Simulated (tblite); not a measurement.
# C5H12Si: dissociation calculation

System: C5H12Si.
Method: GFN2-xTB, U-SCC (tblite 0.8.0).

The geometry comes from this level: GFN2-xTB.

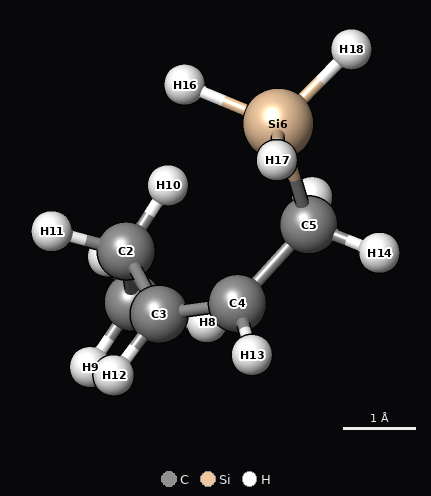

Fig. 1: The structure (ball-and-stick view, seen at a tilt; atoms are numbered from 1 in the order of the input). Bond lengths as drawn: C–C 1.33 to 1.53 Å, C–H 1.08 to 1.09 Å, C–Si 1.91 Å and H–Si 1.46 to 1.47 Å.

Input file (calc.py):
```python
"""GFN2-xTB bond snapping energies"""
import json
import numpy as np
from tblite.interface import Calculator
from rdkit import Chem

mol = Chem.MolFromMolFile("molecule.sdf", removeHs=False, sanitize=False)
symbols = [a.GetSymbol() for a in mol.GetAtoms()]
numbers = np.array([a.GetAtomicNum() for a in mol.GetAtoms()])
positions = mol.GetConformer().GetPositions() / 0.5291772

def run(atoms, charge, uhf):
    xtb = Calculator("GFN2-xTB", numbers[atoms], positions[atoms], charge=charge, uhf=uhf)
    xtb.set("verbosity", 0)
    xtb.add("spin-polarization", 1.0)
    return xtb.singlepoint()

sp = run(list(range(len(numbers))), 0, 0)
a, b = [0, 1, 2, 3, 4, 5, 6, 7, 8, 10, 11, 12, 13, 14, 15, 16, 17], [9]  # atoms on either side of the bond
channels = [[0, 1, 0, 1], [1, 0, -1, 0]]  # charge and unpaired electrons of a, then of b
print(f"whole molecule: E = {sp.get('energy'):.8f} Eh")
print("fragment a:", " ".join(symbols[i] for i in a), "  fragment b:", " ".join(symbols[i] for i in b))
de = []
for qa, na, qb, nb in channels:
    ea, eb = run(a, qa, na).get("energy"), run(b, qb, nb).get("energy")
    de.append(float(ea + eb - sp.get("energy")))
    print(f"a({qa:+d}, {na}) + b({qb:+d}, {nb}): E(a) = {ea:.6f}, E(b) = {eb:.6f} Eh, snapping energy {de[-1] * 2625.4996:.3f} kJ/mol")
out = {k: np.asarray(sp.get(k)).tolist() for k in ("energy", "gradient", "charges", "dipole", "orbital-energies", "orbital-occupations")}
out.update(symbols=symbols, positions=(positions * 0.529177210903).tolist(), snap=de)
json.dump(out, open("results.json", "w"))
```

File molecule.sdf:
```

     RDKit          3D

 18 17  0  0  0  0  0  0  0  0999 V2000
   -1.6545   -2.1114   -0.2528 C   0  0  0  0  0  0  0  0  0  0  0  0
   -1.0866   -0.9198    0.5208 C   0  0  0  0  0  0  0  0  0  0  0  0
    0.4078   -0.9913    0.5929 C   0  0  0  0  0  0  0  0  0  0  0  0
    1.2703   -0.1860   -0.0116 C   0  0  0  0  0  0  0  0  0  0  0  0
    0.9484    0.9915   -0.8662 C   0  0  0  0  0  0  0  0  0  0  0  0
    0.9020    2.5940    0.1714 Si  0  0  0  0  0  4  0  0  0  0  0  0
   -2.7408   -2.0627   -0.2886 H   0  0  0  0  0  0  0  0  0  0  0  0
   -1.2734   -2.1147   -1.2722 H   0  0  0  0  0  0  0  0  0  0  0  0
   -1.3658   -3.0469    0.2220 H   0  0  0  0  0  0  0  0  0  0  0  0
   -1.4072    0.0096    0.0487 H   0  0  0  0  0  0  0  0  0  0  0  0
   -1.4894   -0.9334    1.5381 H   0  0  0  0  0  0  0  0  0  0  0  0
    0.7877   -1.8144    1.1854 H   0  0  0  0  0  0  0  0  0  0  0  0
    2.3291   -0.3566    0.1397 H   0  0  0  0  0  0  0  0  0  0  0  0
    1.7082    1.0894   -1.6428 H   0  0  0  0  0  0  0  0  0  0  0  0
   -0.0082    0.8566   -1.3699 H   0  0  0  0  0  0  0  0  0  0  0  0
   -0.1383    2.4778    1.1935 H   0  0  0  0  0  0  0  0  0  0  0  0
    2.2025    2.7986    0.8112 H   0  0  0  0  0  0  0  0  0  0  0  0
    0.6082    3.7196   -0.7196 H   0  0  0  0  0  0  0  0  0  0  0  0
  2  1  1  0
  3  2  1  0
  4  3  2  0
  5  4  1  0
  6  5  1  0
  7  1  1  0
  8  1  1  0
  9  1  1  0
 10  2  1  0
 11  2  1  0
 12  3  1  0
 13  4  1  0
 14  5  1  0
 15  5  1  0
 16  6  1  0
 17  6  1  0
 18  6  1  0
M  END
$$$$
```

Machine: 1 thread of Intel Xeon @ 2.50GHz (Skylake/Cascade Lake), 189 GiB of memory available, shared host.

Launched with:
```bash
python calc.py
```

What the program printed:
```
whole molecule: E = -18.52191026 Eh
fragment a: C C C C C Si H H H H H H H H H H H   fragment b: H
a(+0, 1) + b(+0, 1): E(a) = -17.927708, E(b) = -0.429295 Eh, snapping energy 432.964 kJ/mol
a(+1, 0) + b(-1, 0): E(a) = -17.476772, E(b) = -0.610747 Eh, snapping energy 1140.494 kJ/mol
```

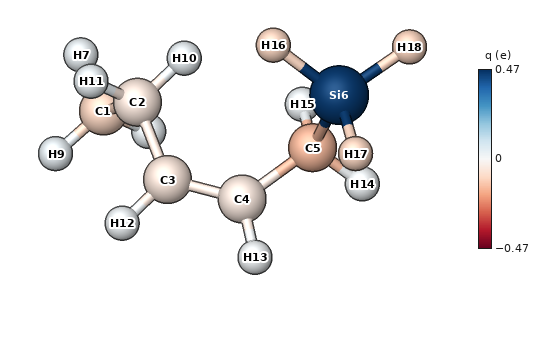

Fig. 2: Mulliken charges, as the colour of each atom (ball-and-stick view, seen at a tilt; atoms are numbered from 1 in the order of the input). By element: C −0.15 to −0.05, Si +0.45 and H −0.10 to +0.03 e.

Results in brief:

| quantity | value |
| --- | --- |
| outcome | converged |
| total energy | −18.521910 hartree |
| basis functions | 41 |
| largest force | 0.016 eV/Å |
| HOMO | −10.00 eV |
| LUMO | −5.37 eV |
| dipole moment | 0.29 D |
| peak memory | 0.069 GiB |

Cost: the tblite run behind this (18 atoms in its input) took 0.35 s on one thread of Intel Xeon at 2.5 GHz (Skylake/Cascade Lake). The machine was shared with other jobs, which can slow a run.
